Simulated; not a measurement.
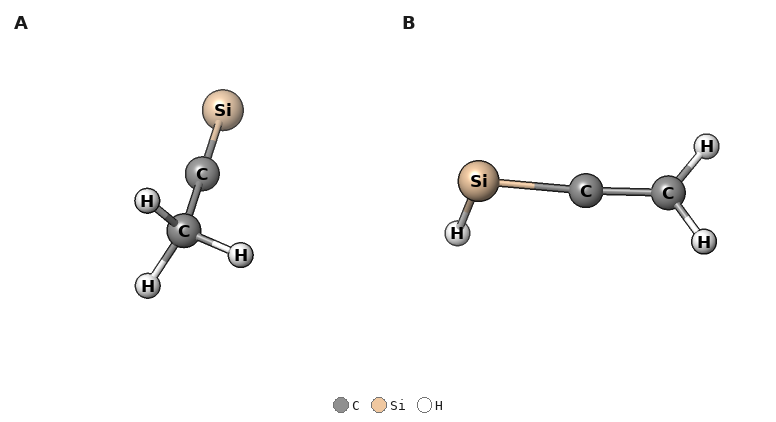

2 stationary structures of one formula. The species has charge −1 and is a spin singlet. Geometries: PBE0-D4/def2-TZVPD. Electronic energies: PBE0-D4/def2-TZVPD, without zero-point energy. No frequency run is at hand to confirm each as a minimum.

Question: Which structure is the most stable?

Answer: A is lowest; B lies 5.2 kJ/mol above it (Cs).

Give E(B) − E(A) in kJ/mol at these levels too: PBE0-D4/def2-TZVPPD; PBE-D4/def2-TZVPPD; RHF-CCSD(T) (frozen core)/def2-TZVPPD; ωB97M-V/def2-TZVPPD; r2SCAN-D4/def2-TZVPPD; PBE0-D4/def2-TZVPD; B3LYP-D4/def2-TZVPPD.

```tsv
level	E(B) − E(A) (kJ/mol)
PBE0-D4/def2-TZVPPD	+5.8
PBE-D4/def2-TZVPPD	+2.1
RHF-CCSD(T) (frozen core)/def2-TZVPPD	+17.3
ωB97M-V/def2-TZVPPD	+4.4
r2SCAN-D4/def2-TZVPPD	+4.1
PBE0-D4/def2-TZVPD	+5.2
B3LYP-D4/def2-TZVPPD	−2.4
```

Cost: 14 timed runs behind this (inputs of 6 atoms) took 1.6 to 22 s of wall time each (median 3.5 s), on 2 threads of Arm Neoverse V1. The hosts were shared, so the times are rough. The program was a development build.
